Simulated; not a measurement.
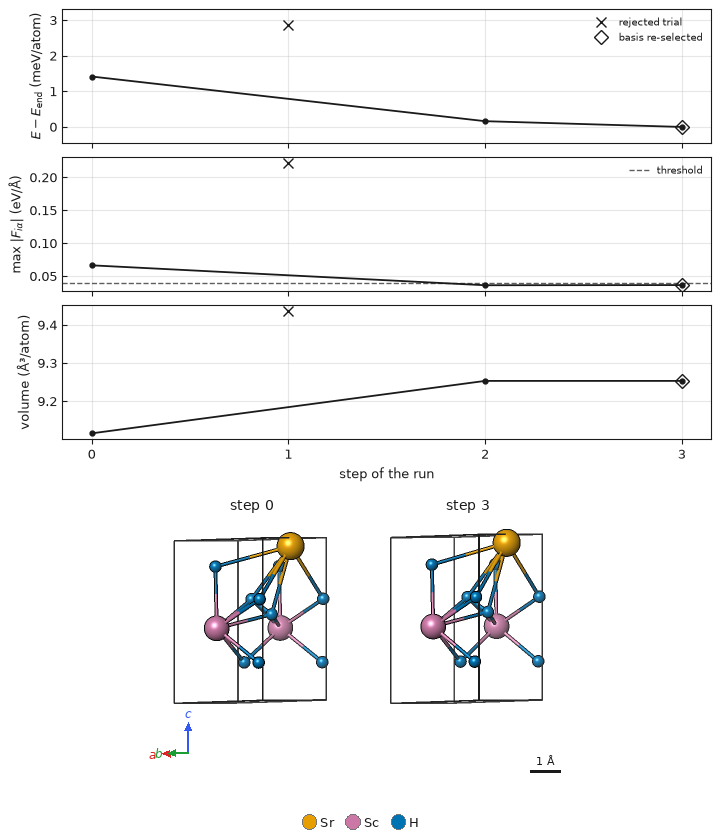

First and last geometry of a relaxation of crystalline SrScH$_{6}$ (a generated structure, set up in Pm) (coarse preliminary run), with the history of the run. The picture is a ball-and-stick view of the cell of the calculation, seen from a free direction.

The calculation used DFT PBE, scalar-relativistic, plane waves, PAW.

Input file:
```yaml
crystal:
  lattice:
    - [3.6748693735, 0.0, 0.0]
    - [0.0, 3.6373606323, 0.0]
    - [-0.1625155028, 0.0, 5.4559504941]
  atoms:
    - { symbol: Sr, position: [0.0452216865, 0.5, 0.949335711] }
    - { symbol: Sc, position: [0.5210291184, 0.0, 0.4530828568] }
    - { symbol: H, position: [0.0356168687, 0.0, 0.623626119] }
    - { symbol: H, position: [0.5355115555, 0.0, 0.8334530711] }
    - { symbol: H, position: [0.4870707761, 0.5, 0.6305227077] }
    - { symbol: H, position: [0.0464895771, 0.0, 0.2337316735] }
    - { symbol: H, position: [0.5698214501, 0.5, 0.2429217148] }
    - { symbol: H, position: [0.2592389676, 0.5, 0.533326146] }
basis:
  ecutwfc: 420
kpoints:
  mp_grid: { grid: [6, 6, 4] }
hamiltonian:
  xc: pbe
scf:
  occupations: { method: gaussian, width: 0.1 }
  lower_state_search: "off"
output:
  forces: true
  stress: true
  eigenvalues: true
relax:
  adjacent_minimum: "off"
  f_tol: 0.04
  max_steps: 70
  cell: { stress_tol: 0.4 }
```

Run as
```bash
dft run input.yaml --threads 1 --pin off --max-ram 2048MiB --backend cpu --events-out ev --progress --plain --runs-dir out
```

Question: Read the history and describe the run.

Answer: It converged. The largest move relative to the cell is that of H4, 0.029 Å along −c. Largest moves by element: H 0.029 Å, Sc 0.011 Å, Sr 0.003 Å. The drawn cell changes as follows: a 3.675 → 3.664 Å (−0.3 %), b 3.637 → 3.625 Å (−0.3 %), c 5.458 → 5.575 Å (+2.1 %); the volume changes by +1.5 %. Among the contacts that change: Sr1–H8 2.425 → 2.458 Å, Sr1–H5 2.415 → 2.444 Å, Sr1–H7 2.406 → 2.431 Å, Sr1–H3 2.543 → 2.567 Å. The space group stays Pm (No. 6). The energy falls by 1.4 meV per atom in 1 accepted move (3 points after the start). The largest force component goes from 0.067 to 0.037 eV/Å. Pressure: 0.79 GPa at the start and −0.08 GPa at the end. The line search rejected the trial step at point 1 of the run, counted from 0. The SCF was repeated once at an unchanged geometry on a basis and grid sized afresh for the cell, which shifted the energy by 0.2 meV per atom at most.

Timing: the PBE cell relaxation behind this (8 atoms in its input) took 44 s of wall time on one thread of Arm Neoverse V1, with a peak memory of 0.41 GiB. The host was shared with other jobs. The program was a development build.
